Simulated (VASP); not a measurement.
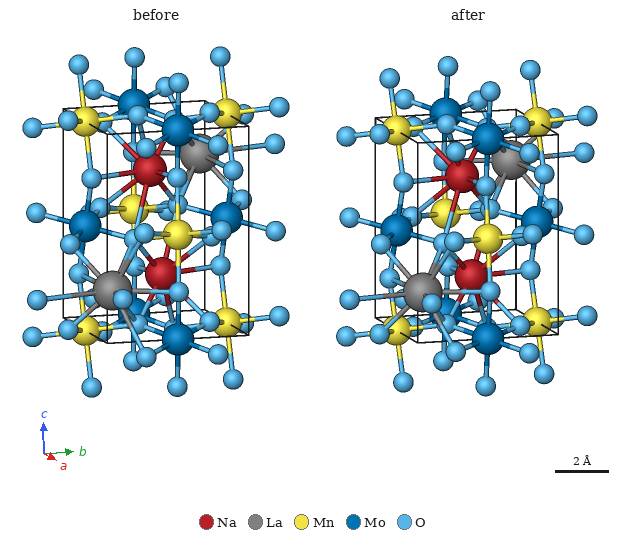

The structure of crystalline NaLaMnMoO6 (a generated structure, set up in P-1) before (left) and after (right) a relaxation, at one scale.

A ball-and-stick model of the cell of the calculation, seen slightly off an axis.

The run lets cell and atoms move.

The calculation used Kohn-Sham DFT of a periodic cell, PBE, VASP PAW PBE potentials, recommended in VASP.

Input file:
```
ALGO = Fast ; EDIFF = 1E-4
EDIFFG = -0.08 ; ENCUT = 520
GGA = PE ; IBRION = 2
ISIF = 3 ; ISMEAR = 0
ISPIN = 2 ; LASPH = True
LCHARG = False ; LMAXMIX = 6
LORBIT = 11 ; LREAL = Auto
LWAVE = False ; MAGMOM = 0 0 0 0 4 4 1 1 0 0 0 0 0 0 0 0 0 0 0 0
NELM = 60 ; NSW = 24
PREC = Normal ; SIGMA = 0.15
```

Command:
```bash
cat potpaw_PBE.64/Na_pv/POTCAR potpaw_PBE.64/La/POTCAR potpaw_PBE.64/Mn_pv/POTCAR potpaw_PBE.64/Mo_sv/POTCAR potpaw_PBE.64/O/POTCAR > POTCAR
mpirun -np 4 vasp_std > vasp.out
```

What changed between the two?

The relaxation stopped without meeting its thresholds, so the last structure isn't shown to be converged. The energy falls by 0.656 eV per cell of the calculation in 23 geometry steps. The largest force component goes from 1.2 to 0.077 eV/Å. The pressure goes from −6.60 to 0.60 GPa. The largest moves relative to the cell, 0.17 Å, are those of O atoms. By element the largest moves are O 0.17 Å, Na 0.05 Å, La 0.03 Å. Mo and Mn stay in place. The volume changes by −5.2 %, with a 5.600 → 5.565 Å (−0.6 %), b 5.650 → 5.636 Å (−0.3 %), c 8.100 → 7.752 Å (−4.3 %), β 90.1° → 89.8°, γ 90.0° → 91.1°. Near-neighbour distances that change, for instance: La–O 2.865 → 2.612 Å, La–O 2.838 → 2.598 Å, Mn–O 2.181 → 2.000 Å, La–O 2.713 → 2.589 Å. Among the angles between lasting bonds that change: Na–O–Na 101.4° → 93.9°, Mn–O–Mo 149.6° → 155.9°, Mn–O–Mo 151.1° → 157.0°. The space group stays P-1 (No. 2).

Limits of the set-up: only the magnetic order of this start and cell was tried (total moment 8.1 μB per cell).

The PBE cell relaxation behind this (20 atoms in its input) lasted 45 min of wall time on 4 MPI ranks of Intel Xeon Platinum 8375C (Ice Lake). The host was shared, so the time is rough.
